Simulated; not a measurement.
## Pd: single-point calculation

Pd (1 atom in the cell), computed with DFT, r2SCAN, plane waves (500 eV) with PAW, scalar-relativistic, spin-polarised.

The geometry comes from this level: r2SCAN. It belongs to a series of runs on one base structure; here: coarser mesh. Figures and captions count atoms from 1; the log counts them from 0 in places.

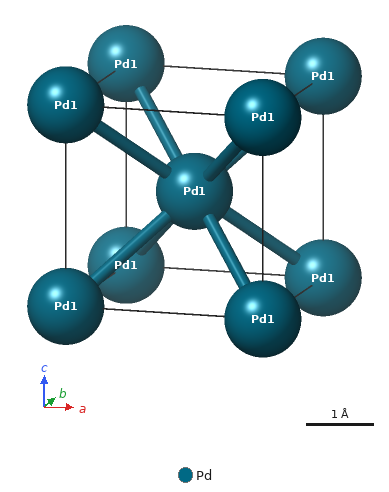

**Figure 1.** The structure as given in the input (ball-and-stick view of the cell 2 times as large as that of the calculation, set on its symmetry axes, seen slightly off an axis; atoms are numbered from 1 in the order of the input). Near neighbours in the crystal (not all of them lie inside the picture): Pd has 8 Pd at 2.69 Å.

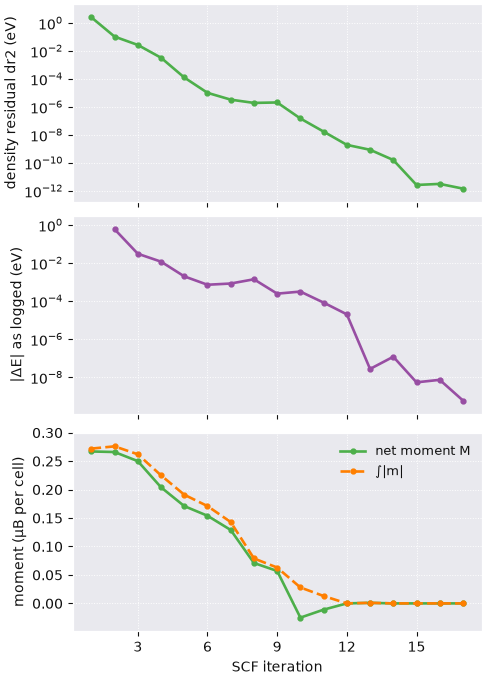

**Figure 2.** Convergence of the self-consistent field: density residual dr2, size of the energy change and magnetic moment against the SCF iteration. The residual falls almost steadily, with no more than small rises. The net moment goes from 0.3 to 0.0 μB per cell, and ∫|m| falls to zero.

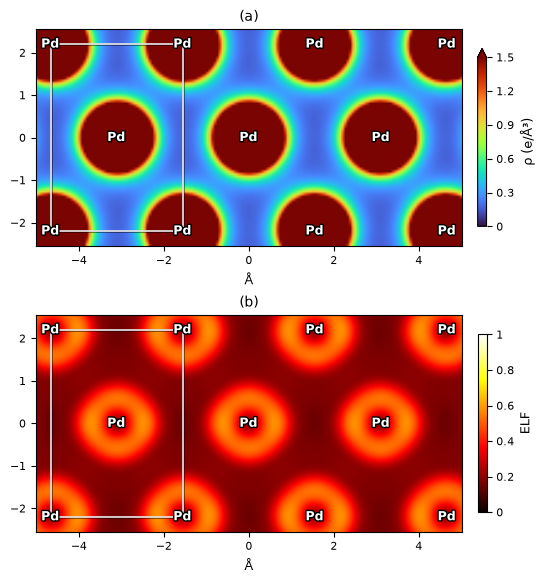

**Figure 3.** (a) valence electron density; (b) electron localisation function on the (110) plane of the conventional cell. The plane passes through Pd nuclei. Pd–Pd (2.69 Å): ρ at the midpoint is about 0.31 e/Å³; the ELF is about 0.20 at the midpoint (no localised pair between them). Away from the nuclei the density in this plane falls to 0.17 e/Å³ at its lowest. The strong features right at Pd lie inside the PAW spheres (semicore, d or f shells) and say nothing about bonding. In a PAW calculation such maps are meaningful between the atoms, not at the nuclei.

The input and output of the run follow.

**The input**
```yaml
crystal:
  lattice:
    - [-1.5552217449, 1.5552217449, 1.5552217449]
    - [1.5552217449, -1.5552217449, 1.5552217449]
    - [1.5552217449, 1.5552217449, -1.5552217449]
  atoms:
    - { symbol: Pd, position: [0.0, 0.0, 0.0], spin: 0.5 }
hamiltonian:
  xc: r2scan
  pseudopotentials:
    kind: paw
    paw:
      Pd: "pseudopotentials/Pd.paw"
basis:
  ecutwfc: 500
  fft_grid_basis: typed
kpoints:
  mp_grid: { grid: [7, 7, 7], shift: [0, 0, 0] }
magnetization:
  spin_polarized: true
scf:
  occupations: { method: fermi_dirac, width: 0.1 }
output:
  write_density: true
  write_potential: true
  elf: true
  volumetric_format: npy
```

Launched with:
```bash
dft run input.yaml --threads 4 --pin off --max-ram 8192MiB --backend cpu --events-out ev --progress --plain --runs-dir out
```

**The program's output**
```
Engine: dft, x86_64-unknown-linux-gnu
Pseudopotentials: kind: paw
Pseudopotential: Pd, paw, valence charge 18, recommended cutoff 500 eV (meta_gga), [file]
Functional definition: r2SCAN
  parameter k0 = 0.174
  parameter k1 = 0.065
  parameter a1 = 4.9479
  exchange = r2scan_x(k0 = k0, k1 = k1, a1 = a1)
  correlation = r2scan_c
Crystal: 1 atoms, lattice volume = 15.047 Å³
Basis set: ecut = 500 eV, 381 PW (Γ), exchange–correlation on 80×80×80 points (64 copies of the dense FFT grid, shifted against one another)
Bands: 14, of which v1, the nominal top of the filled ones, is band 9 counted from 1 (8 counted from 0)
Symmetry: 48 space group operations
Space group: Im-3m (ITA 229), of the structure as read, at distance tolerance 2.5e-5 Å
Magnetic group: BNS 229.140 (UNI 1642), of the structure as read, at distance tolerance 2.5e-5 Å
k-points: 20 of 343
Non-local potential: Pd, projectors of the file, l = 0: 2, l = 1: 2, l = 2: 2, l = 3: 1
PAW form: soft (Blöchl's): semilocal exchange-correlation on the pseudo side does not see the compensation charge
PAW frozen core: Pd, regenerated for the run's functional (the file was generated under x = pbe(κ = 0.804, μ = 0.2195149727645171), c = pbe(β = 0.06672455060314922))
PAW one-centre angular grid: Pd, 590 points (default); XC on 160 Gauss nodes
Initial density: superposition of atomic densities (chi_scale 0.1, normalization cell)
Starting moments: Σ|m| = 0.5 μB on 1 of 1 site
Initial wavefunctions: pseudopotential atomic-orbital guess
Functional: x = r2scan, c = r2scan; τ floored in thin density (d = 2e-4 eV/Å³)
SCF iter   1: F=—  HF=-6986.279594 eV  |F-HF|=—  |Δ(HF+E_count)|=         —  Δρ=7.83e-2 (↑7.83e-2 ↓5.42e-2)  dr2=2.51e0  dr2_τ=1.31e-2  dr2_m=3.89e-2  M=0.267 μB ∫|m|=0.272 μB  β_m=0.30  ethr=3.10e-3  ⟨swp⟩=5.2  Hψ=3003  notcnv=0
preconditioner: auto → none  [metal: Δε(μ)=0.015 eV  Ē_g=16.212 eV  σ=0.100 eV  W_gap=0.04  n_scr=0 (ndim 8)  ℏωp=30.3 eV  f_vac=0.000  D(μ)=1.24/eV (n_scr^D=12)]
SCF iter   2: F=—  HF=-6985.682212 eV  |F-HF|=—  |Δ(HF+E_count)|=   5.97e-1  Δρ=2.13e-2 (↑2.13e-2 ↓2.01e-2)  dr2=1.05e-1  dr2_τ=1.23e-2  dr2_m=1.82e-2  M=0.266 μB ∫|m|=0.276 μB  β_m=0.30  ethr=3.10e-3  ⟨swp⟩=2.7  Hψ=1345  notcnv=0  defer=16  κ⁻¹=1.0e0(r=1)
spin-set hold released at iteration 2 (site moments show no strong build): the magnetisation degrees of freedom join the quasi-Newton model from the next iteration; the mixer history was kept
SCF iter   3: F=—  HF=-6985.712913 eV  |F-HF|=—  |Δ(HF+E_count)|=   3.07e-2  Δρ=1.52e-2 (↑1.25e-2 ↓1.52e-2)  dr2=2.67e-2  dr2_τ=1.05e-3  dr2_m=1.14e-2  M=0.250 μB ∫|m|=0.262 μB  β_m=0.98  ethr=5.82e-4  ⟨swp⟩=2.0  Hψ=794  notcnv=0  defer=16  κ⁻¹=8.9e-3(r=2)
SCF iter   4: F=—  HF=-6985.724704 eV  |F-HF|=—  |Δ(HF+E_count)|=   1.18e-2  Δρ=5.25e-3 (↑4.12e-3 ↓5.25e-3)  dr2=3.25e-3  dr2_τ=1.82e-4  dr2_m=6.67e-4  M=0.204 μB ∫|m|=0.225 μB  β_m=1.20  ethr=1.48e-4  ⟨swp⟩=2.4  Hψ=760  notcnv=0  defer=16  κ⁻¹=2.8e-3(r=3)
SCF iter   5: F=—  HF=-6985.726691 eV  |F-HF|=—  |Δ(HF+E_count)|=   1.99e-3  Δρ=1.58e-3 (↑1.40e-3 ↓1.58e-3)  dr2=1.26e-4  dr2_τ=1.99e-5  dr2_m=2.08e-4  M=0.171 μB ∫|m|=0.191 μB  β_m=1.20  ethr=1.81e-5  ⟨swp⟩=2.1  Hψ=912  notcnv=0  defer=16  κ⁻¹=2.8e-4(r=4)
SCF iter   6: F=—  HF=-6985.727413 eV  |F-HF|=—  |Δ(HF+E_count)|=   7.22e-4  Δρ=1.06e-3 (↑1.06e-3 ↓1.06e-3)  dr2=1.01e-5  dr2_τ=1.14e-5  dr2_m=1.42e-4  M=0.154 μB ∫|m|=0.171 μB  β_m=1.20  ethr=7.01e-7  ⟨swp⟩=2.0  Hψ=893  notcnv=0  defer=16  κ⁻¹=3.1e-6(r=5)
SCF iter   7: F=—  HF=-6985.728250 eV  |F-HF|=—  |Δ(HF+E_count)|=   8.37e-4  Δρ=8.53e-4 (↑8.04e-4 ↓8.53e-4)  dr2=3.29e-6  dr2_τ=7.88e-6  dr2_m=9.11e-5  M=0.129 μB ∫|m|=0.143 μB  β_m=1.20  ethr=5.59e-8  ⟨swp⟩=2.0  Hψ=928  notcnv=0  defer=16  κ⁻¹=1.4e-6(r=6)
SCF iter   8: F=—  HF=-6985.729649 eV  |F-HF|=—  |Δ(HF+E_count)|=   1.40e-3  Δρ=4.56e-4 (↑4.30e-4 ↓4.56e-4)  dr2=1.92e-6  dr2_τ=1.93e-6  dr2_m=2.50e-5  M=0.071 μB ∫|m|=0.079 μB  β_m=1.20  ethr=1.83e-8  ⟨swp⟩=3.1  Hψ=1150  notcnv=0  defer=16  κ⁻¹=1.8e-7(r=7)
SCF iter   9: F=—  HF=-6985.729895 eV  |F-HF|=—  |Δ(HF+E_count)|=   2.46e-4  Δρ=3.71e-4 (↑3.56e-4 ↓3.71e-4)  dr2=2.07e-6  dr2_τ=1.34e-6  dr2_m=1.57e-5  M=0.057 μB ∫|m|=0.063 μB  β_m=1.20  ethr=1.07e-8  ⟨swp⟩=2.0  Hψ=919  notcnv=0  defer=16  κ⁻¹=3.8e-8(r=8)
SCF iter  10: F=—  HF=-6985.730211 eV  |F-HF|=—  |Δ(HF+E_count)|=   3.16e-4  Δρ=1.16e-4 (↑1.11e-4 ↓1.16e-4)  dr2=1.48e-7  dr2_τ=9.93e-8  dr2_m=1.56e-6  M=-0.025 μB ∫|m|=0.028 μB  β_m=1.20  ethr=1.07e-8  ⟨swp⟩=4.0  Hψ=1304  notcnv=0  defer=16  κ⁻¹=6.4e-7(r=8)
SCF iter  11: F=—  HF=-6985.730294 eV  |F-HF|=—  |Δ(HF+E_count)|=   8.32e-5  Δρ=5.67e-5 (↑5.46e-5 ↓5.67e-5)  dr2=1.71e-8  dr2_τ=3.01e-8  dr2_m=4.05e-7  M=-0.011 μB ∫|m|=0.013 μB  β_m=1.20  ethr=5.56e-10  ⟨swp⟩=6.3  Hψ=2492  notcnv=0  κ⁻¹=1.5e-6(r=8)
SCF iter  12: F=—  HF=-6985.730314 eV  |F-HF|=—  |Δ(HF+E_count)|=   2.01e-5  Δρ=6.47e-6 (↑6.16e-6 ↓6.47e-6)  dr2=1.93e-9  dr2_τ=6.75e-10  dr2_m=3.18e-9  M=-0.000 μB ∫|m|=0.000 μB  β_m=1.20  ethr=9.48e-11  ⟨swp⟩=6.0  Hψ=2536  notcnv=0  κ⁻¹=1.1e-6(r=8)
SCF iter  13: F=—  HF=-6985.730314 eV  |F-HF|=—  |Δ(HF+E_count)|=   2.72e-8  Δρ=6.06e-6 (↑4.86e-6 ↓6.06e-6)  dr2=8.59e-10  dr2_τ=3.30e-10  dr2_m=3.44e-9  M=0.001 μB ∫|m|=0.001 μB  β_m=1.20  ethr=1.07e-11  ⟨swp⟩=3.8  Hψ=1977  notcnv=0  κ⁻¹=2.1e-6(r=8)
SCF iter  14: F=—  HF=-6985.730314 eV  |F-HF|=—  |Δ(HF+E_count)|=   1.19e-7  Δρ=1.90e-6 (↑1.24e-6 ↓1.90e-6)  dr2=1.60e-10  dr2_τ=3.37e-11  dr2_m=2.56e-10  M=0.000 μB ∫|m|=0.000 μB  β_m=1.20  ethr=4.77e-12  ⟨swp⟩=3.1  Hψ=1473  notcnv=0  κ⁻¹=1.8e-6(r=8)
SCF iter  15: F=—  HF=-6985.730314 eV  |F-HF|=—  |Δ(HF+E_count)|=   5.39e-9  Δρ=1.02e-6 (↑9.70e-7 ↓1.02e-6)  dr2=2.63e-12  dr2_τ=9.06e-12  dr2_m=1.35e-10  M=-0.000 μB ∫|m|=0.000 μB  β_m=1.20  ethr=1.00e-12  ⟨swp⟩=3.7  Hψ=1831  notcnv=0  κ⁻¹=2.0e-7(r=8)
SCF iter  16: F=—  HF=-6985.730314 eV  |F-HF|=—  |Δ(HF+E_count)|=   7.30e-9  Δρ=4.68e-7 (↑3.39e-7 ↓4.68e-7)  dr2=3.13e-12  dr2_τ=1.42e-12  dr2_m=2.07e-11  M=-0.000 μB ∫|m|=0.000 μB  β_m=1.20  ethr=1.00e-12  ⟨swp⟩=3.0  Hψ=1417  notcnv=0  κ⁻¹=4.3e-8(r=8)
SCF iter  17: F=-6985.730314 eV  HF=-6985.730314 eV  |F-HF|=2.82e-11  |Δ(HF+E_count)|=  5.98e-10  Δρ=1.22e-7 (↑8.04e-8 ↓1.22e-7)  dr2=1.44e-12  dr2_τ=4.49e-14  dr2_m=3.50e-13  M=-0.000 μB ∫|m|=0.000 μB  ethr=1.00e-12  ⟨swp⟩=3.0  Hψ=1188  notcnv=0
SCF 1 converged in 17 iterations: F = -6985.730314 eV  dr2 = 1.44e-12
  greatest PAW one-centre occupation: 1.003 electrons in one spin orbital (limit 2), on the Pd atom at site 0 (counted from 0), in its partial waves of l = 0
WARN: the starting moments were not kept: the SCF closed with an absolute magnetisation of 9.5e-6 μB, where they sum to 0.5 μB in size (1 site). That is at most 0.1 of that sum. Measured as dr2_m measures the in/out step, that magnetisation stands 7.3e-11 eV from none, at or under the dr2_threshold of 1.0e-7 eV: it is no larger than a step whose dr2_m would equal this threshold. The system may hold no moment; this SCF shows only that its start led to no more than that. To try another start: raise the starting moments (crystal.atoms[].spin, magnetization.per_species, magnetization.initial_magnetization, or on a non-collinear deck that types none of these the spinor_matrix: blocks that start its atoms; where the total moment is fixed, keep their sum and leave initial_magnetization as it is; typed ones take the place of any that the run laid by itself, positive ones on a crystal's lanthanoids without a Hubbard term where scf.initial_density.shell_occupations: [] is typed) or, if the notice of its spin-set hold's release reads "site moments contracting" or "site moments show no strong build", lengthen the hold (scf.mixing.spin_hold: { on: { confirm: 4 } }). Each may lead to a state that holds a moment. A second SCF, from the converged charge density, with the starting moments and any scf.initial_density.shell_occupations laid on it anew, would have followed, and was not run: the deck does not ask for one (magnetization.retry_lost_moments is false, the default). To let it run, set magnetization.retry_lost_moments: true and run the deck again, where that key's refused combinations let it; where memory then withholds it, that run's warning says so.
this state was not tested for a lower state beside it, because the mixer in use, unlike msr1, does not test its closes by its own steps (another_mixer; see scf.mixing.algorithm and scf.lower_state_search)
SCF converged after 17 iterations
Magnetization: -0.0000 μB (9.0000 up, 9.0000 down)
Absolute magnetization: 0.0000 μB (∫|ρ↑−ρ↓|, with the PAW one-centre terms)
Spin contamination: 0.0000 ħ² per cell (⟨S²⟩ above its minimum at these occupations)
Per-site moments (μB) at R_I (Å): [(-8.995049142343008e-6, 1.1111607701711235)]
Free energy (F): -6985.730314 eV
Harris-Foulkes:  -6985.730314 eV  (|F-HF|=2.82e-11)
Internal energy: -6985.685005 eV  (E = F + TS)
E sigma→0 (E₀):  -6985.707660 eV
Entropy (-TS):   -0.045309 eV (-45.309 meV/atom)
Fermi energy:    19.151563 eV
--- Per-component energies (eV) ---
  E_band       = -161.540904
  E_kinetic    = 515.680157
  E_local      = -1782.198473  (includes V_loc(G=0)·N_el)
  E_nonlocal   = 217.972528
  E_hartree    = 725.200766
  E_xc         = -160.213474
  E_vxc        = -232.295897  (∫ρ·V_xc dr)
  E_paw        = -3772.354806  (= ΣΔE_a)
  E_vpaw       = -348.160208  (= ΣTr[D̂ρ^β])
  E_aug_tail   = 0.000112  (compensation charges beyond the density's cutoff)
  E_vtau       = 17.059332  (kinetic-family band-sum trace: ∫τ·v_τ [+ j·A + Jᵃ·Aᵃ] dr)
  E_ewald      = -2729.319728
  E_core_change = -0.452087  (= ΣΔE_core)
  E_smearing   = -0.045309  (= −TS)
  E_closure    = -0.000000  (closes the sum)
  Σ components = -6985.730314   (vs F -6985.730314, Δ=0.00e0)
--- Band table (eV; the first three rows and the last of 40) ---
  k-point 0 ↑: bands = ["-67.2340", "-31.9097", "-31.9097", "-31.9097", "12.1301", "16.1413", "16.1413", "16.1413", "18.0805", "18.0805", "39.0934", "39.0934", "39.0934", "47.9123"]
  k-point 1 ↑: bands = ["-67.2231", "-31.9886", "-31.9370", "-31.9093", "12.8876", "15.8953", "16.1565", "16.6893", "17.8483", "18.1025", "38.2827", "38.9553", "40.0012", "44.7714"]
  k-point 2 ↑: bands = ["-67.1985", "-32.1635", "-31.9979", "-31.9084", "14.0547", "15.3806", "16.9365", "17.8092", "18.0920", "18.1870", "33.7447", "36.9379", "41.3890", "42.1180"]
  k-point 19 ↓: bands = ["-67.1355", "-32.2103", "-32.1984", "-32.1984", "14.0255", "14.0955", "18.8849", "18.8849", "19.1376", "27.0086", "29.7578", "29.7578", "36.9662", "37.2735"]
```

**Results in brief**

| quantity | value |
| --- | --- |
| outcome | converged |
| space group (tolerance 0.01 Å) | Im-3m (229) |
| electrons treated | 18 |
| free energy | −6985.7303 eV |
| Fermi energy | 19.152 eV |
| net moment of the cell | 0.00 μB |
| integrated absolute moment | 0.00 μB |
| hardware | 4 threads of Intel Xeon (Granite Rapids), 96 GiB of memory available, shared host |
| wall time | 0.71 s (CPU time 1.8 s) |
| peak memory | 0.31 GiB |

Warnings of the run: some starting moments were not kept; the state was not tested for a lower one.
